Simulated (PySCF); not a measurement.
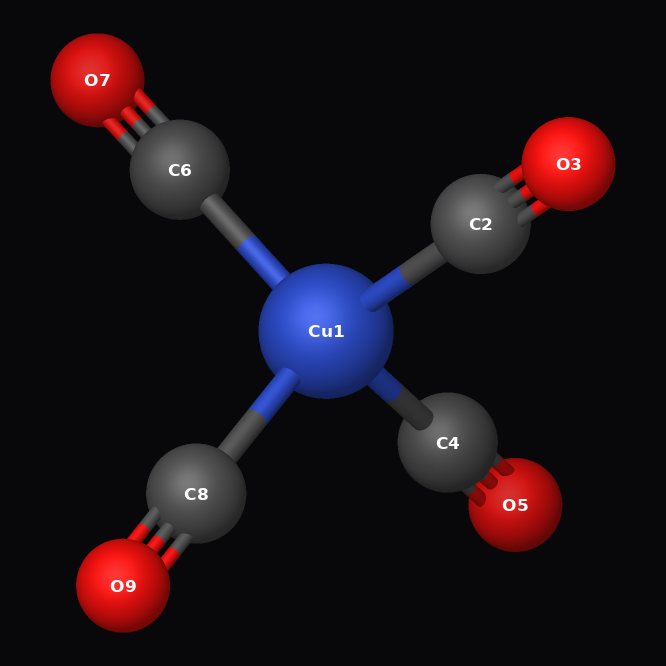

The species has charge +1 and is a spin singlet. The computed structure is the end point of a PBE0-D3(BJ)/def2-SVP optimisation. No frequency run is at hand to confirm it as a minimum. Properties computed with delta-SCF UKS SCAN, pcX-2 on the ionised atom (unc-x2c-TZVPall on a metal), pcseg-1 elsewhere, spin-free X2C (PySCF 2.14.0).

Give the core-electron binding energies (to vacuum; p and d levels without spin–orbit splitting) of Cu1 2p, C2 1s, O3 1s.

```tsv
atom	level	binding energy (eV)
Cu1	2p	951.9
C2	1s	300.1
O3	1s	546.3
```

The PySCF run behind this (9 atoms in its input) took 29 s of wall time on one thread of Arm Neoverse V1, with a peak memory of 0.78 GiB. The host was shared, so the time is rough.
